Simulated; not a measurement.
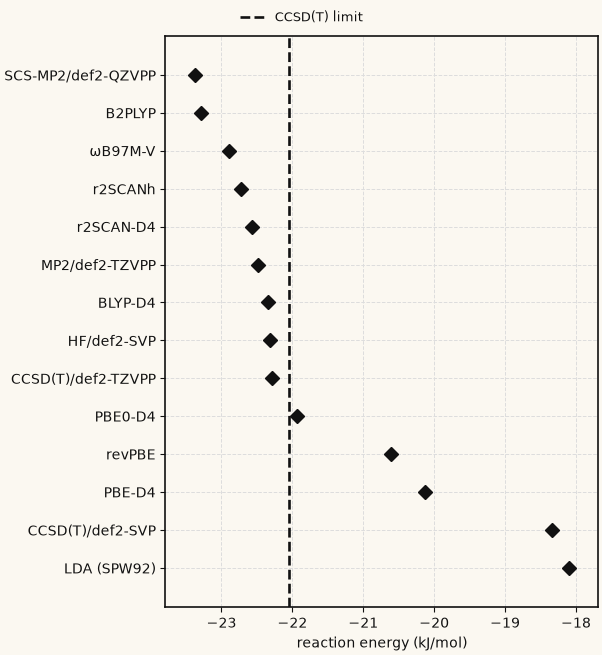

Electronic reaction energy of SiN₂H₄ClF (N[Si](N)(F)Cl) + CH₃BClFO (COB(F)Cl) → CH₅ClFNOSi (CO[Si](N)(F)Cl) + BNH₂ClF (NB(F)Cl) (SMILES in brackets) at several levels (functionals in def2-TZVPP unless a basis is named), isolated molecules at PBE0-D4 triple-zeta geometries, minima by their frequencies, no zero-point or thermal terms. The line is frozen-core CCSD(T) at the basis limit (MP2 extrapolated from triple and quadruple zeta, plus CCSD(T) less MP2 in a smaller set). B2PLYP holds a correlation term that converges slowly with the basis, so part of the distance to the limit is basis error. No dispersion term is added to B2PLYP, r2SCANh and revPBE. The distance of SCS-MP2/def2-QZVPP, MP2/def2-TZVPP, HF/def2-SVP, CCSD(T)/def2-TZVPP and CCSD(T)/def2-SVP to the limit includes basis error.

What range do the values span, the line included?

From −23.4 kJ/mol (SCS-MP2/def2-QZVPP) to −18.1 kJ/mol (LDA (SPW92)).

Give the values.

| level | kJ/mol | less CCSD(T) limit |
| --- | --- | --- |
| SCS-MP2/def2-QZVPP | −23.4 | −1.3 |
| B2PLYP | −23.3 | −1.2 |
| ωB97M-V | −22.9 | −0.8 |
| r2SCANh | −22.7 | −0.7 |
| r2SCAN-D4 | −22.6 | −0.5 |
| MP2/def2-TZVPP | −22.5 | −0.4 |
| BLYP-D4 | −22.4 | −0.3 |
| HF/def2-SVP | −22.3 | −0.3 |
| CCSD(T)/def2-TZVPP | −22.3 | −0.2 |
| PBE0-D4 | −21.9 | 0.1 |
| revPBE | −20.6 | 1.4 |
| PBE-D4 | −20.1 | 1.9 |
| CCSD(T)/def2-SVP | −18.3 | 3.7 |
| LDA (SPW92) | −18.1 | 3.9 |
| CCSD(T) limit | −22.0 | 0.0 |

Known limits of this run: one conformer of each flexible molecule.
